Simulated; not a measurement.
**AsBFH5OSi: density, localisation and related maps**

The calculation's input:

```
crystal:
  periodic: [false, false, false]
  atoms:
    - { symbol: O, position_ang: [-2.0795, 0.69, -0.4919] }
    - { symbol: Si, position_ang: [-0.9854, -0.3031, 0.2439] }
    - { symbol: B, position_ang: [0.698, 0.6067, 0.3522] }
    - { symbol: F, position_ang: [0.9158, 1.85, 1.104] }
    - { symbol: As, position_ang: [2.3732, -0.1852, -0.5764] }
    - { symbol: H, position_ang: [-2.2913, 1.4666, 0.1596] }
    - { symbol: H, position_ang: [-1.4175, -0.654, 1.5984] }
    - { symbol: H, position_ang: [-0.7913, -1.5055, -0.5648] }
    - { symbol: H, position_ang: [1.5836, -0.4085, -1.8424] }
    - { symbol: H, position_ang: [2.0774, -1.6083, 0.0203] }
basis:
  gaussian: { orbitals: def2-SVP }
hamiltonian:
  xc: revpbe
relax:
  f_tol: 0.02
  max_steps: 50
output:
  orbitals: {}
```

Launched as:

```sh
dft run input.yaml --threads 2 --pin off --max-ram 3072MiB --backend cpu --events-out ev --progress --plain --runs-dir out
```

The fields are those of the run's last geometry, not of the input's.

Level of theory: RKS revPBE/def2-SVP.

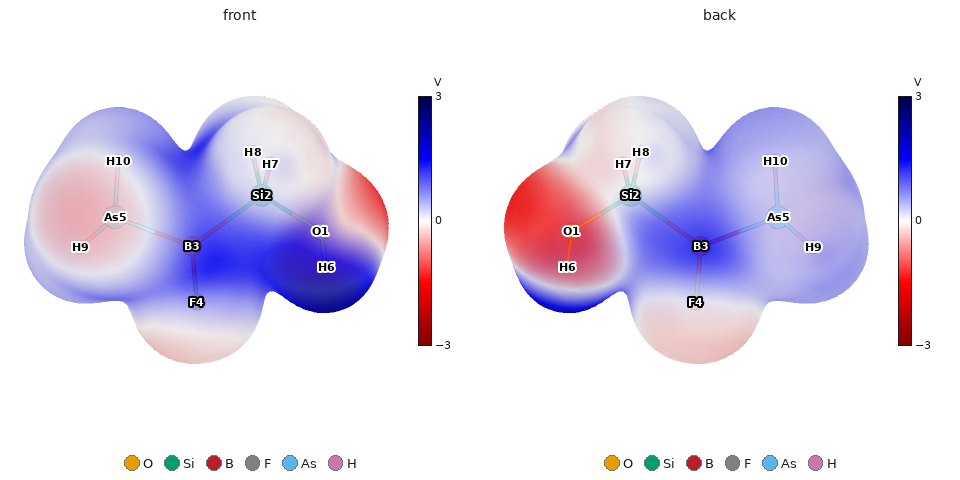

Figure 1. The electrostatic potential painted on the density surface at 0.002 e/bohr³, seen from the front and from behind; red is negative and blue positive.

Question: Describe the electrostatic potential map.

Answer: The most negative region (about −1.4 V, or −32 kcal/mol for a unit charge) lies over O1, the most positive (about +2.4 V, or +55 kcal/mol for a unit charge) over H6. O1 is a likely acceptor of a hydrogen bond.

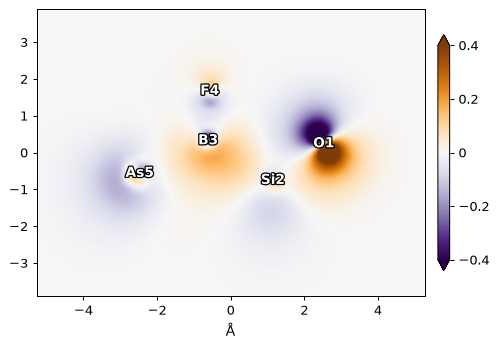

Figure 2. The HOMO−1 on the plane of atoms O1, Si2 and B3 (values in Å⁻³ᐟ²; the overall sign is arbitrary).

Question: Describe this orbital and give its energy.

Answer: It lies mainly on O1 (about 40 %), As5 (about 25 %), Si2 (about 10 %), H7 (about 10 %) and B3 (about 5 %). Its energy is −7.02 eV.

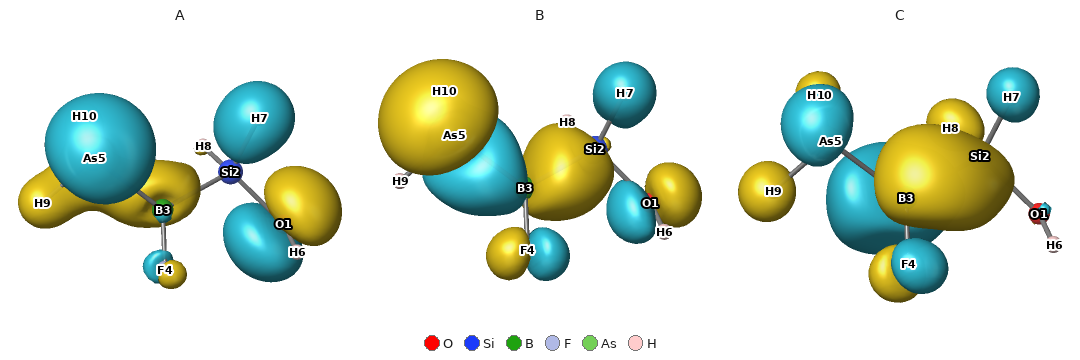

Figure 3. Three frontier orbitals at ±0.1 Å⁻³ᐟ² (yellow and cyan are the two phases), in no order.

Question: Order the three orbitals by energy and name them.

Answer: A is the HOMO−1 (−7.02 eV). By Hirshfeld shares it lies mainly on O1 (about 40 %), As5 (about 25 %), Si2 (about 10 %), H7 (about 10 %) and B3 (about 5 %). B is the HOMO (−5.88 eV). Its weight (Hirshfeld) is mainly on As5 (about 40 %), B3 (about 20 %), Si2 (about 15 %), O1 (about 10 %) and F4 (about 10 %). C is the LUMO (−2.62 eV). It lies mainly on B3 (about 50 %), Si2 (about 15 %), As5 (about 15 %) and F4 (about 10 %).

Question: What is the HOMO–LUMO gap?

Answer: 3.26 eV between the orbital energies.

Time and hardware: the revPBE/def2-SVP relaxation behind this (10 atoms in its input) took 19 s (wall time) on 2 threads of AMD EPYC 9R45 (Zen 5), with a peak memory of 0.2 GiB. The host was shared, so the time is rough. The program was a development build.
